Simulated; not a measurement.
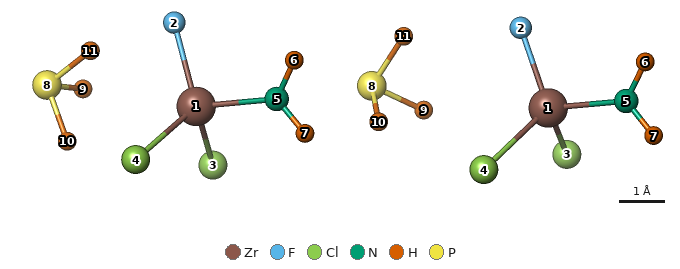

Two geometries of ZrPNH$_{5}$Cl$_{2}$F, drawn at one scale. One is the start of a relaxation, the other its converged end. The picture is a ball-and-stick view, seen at a tilt.

The calculation used RKS B3LYP/def2-SVP. Set-up: no spin polarisation; force threshold 0.03 eV/Å; at most 50 steps.

> Which geometry has the lower energy?

The right one is the relaxed one. The run was meant to prepare an end point of a later path (reaction) calculation, from a guessed geometry; whether the relaxed structure still is that end point isn't judged here. The atom that moves furthest after the best rigid fit is H11 (0.84 Å). Largest moves by element: H 0.84 Å, P 0.49 Å, Cl 0.41 Å, N 0.28 Å, Zr 0.28 Å, F 0.21 Å. Among the contacts that change: Zr1–H11 2.853 → 3.927 Å, Zr1–F2 1.951 → 1.903 Å, P8–H11 1.425 → 1.431 Å, Zr1–N5 2.003 → 2.007 Å. Bond angles that change, for instance: F2–Zr1–Cl3 118.9° → 113.3°, Cl3–Zr1–N5 104.7° → 108.1°, F2–Zr1–N5 101.1° → 104.5°. Over 14 accepted moves (15 points after the start) the energy falls by 3.30 kcal/mol. The largest force component goes from 0.9 to 0.029 eV/Å. The line search rejected the trial step at point 3 of the run, counted from 0.

The B3LYP/def2-SVP relaxation behind this (11 atoms in its input) needed 31 s of wall time on 4 threads of Intel Xeon 6975P-C (Granite Rapids), with a peak memory of 0.4 GiB. The command was `dft run input.yaml --threads 4 --pin off --max-ram 5120MiB --backend cpu --events-out ev --progress --plain --runs-dir out`. The host was shared, so the time is rough. The program was a development build.
